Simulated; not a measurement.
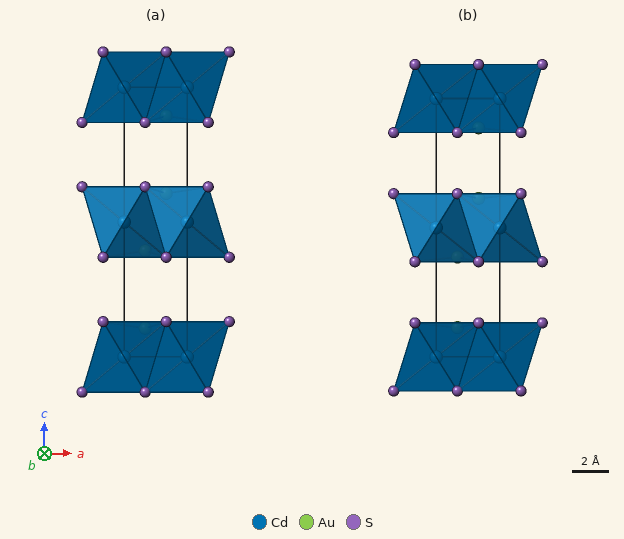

The structure of a crystal of CdAu2S2 (built on the CaGa2P2-194 type type) before (left) and after (right) a relaxation, at one scale.

The picture is a polyhedral view of the cell of the calculation, seen along the b axis.

Computed with DFT, r2SCAN+rVV10, plane waves, PAW. Set-up: plane-wave cutoff 500 eV; k-point mesh 6 × 6 × 2; occupations fermi dirac; smearing width 0.03 eV; no spin polarisation; cell and atoms relaxed; force threshold 0.01 eV/Å; at most 120 steps.

> What changed between the two?

The energy falls by 5.6 meV per atom in 4 accepted moves (6 points after the start). Largest force component: 0.13 eV/Å at the start, 0.00079 eV/Å at the end. The pressure goes from 1.07 to −0.04 GPa. The line search rejected the trial step at point 1 of the run, counted from 0. The SCF was repeated once at an unchanged geometry on a basis and grid sized afresh for the cell, which shifted the energy by 0.1 meV per atom at most. The largest moves relative to the cell, 0.11 Å, are those of Au atoms. Largest moves by element: Au 0.11 Å, S 0.01 Å. Cd stays in place. The drawn cell changes as follows: a = b 4.139 → 4.180 Å (+1.0 %), c 15.332 → 14.688 Å (−4.2 %); the volume changes by −2.3 %. Among the contacts that change: Cd–S 3.118 → 3.092 Å, Au–S 2.419 → 2.428 Å. The space group stays P6_3/mmc (No. 194).

Time and hardware: the r2SCAN+rVV10 relaxation behind this (10 atoms in its input) needed 1.7 min on 4 threads of Arm Neoverse V1, with a peak memory of 1.6 GiB. Launch command: `dft run input.yaml --threads 4 --pin off --max-ram 4608MiB --backend cpu --events-out ev --progress --plain --runs-dir out`. The host was shared, and the program was a development build.
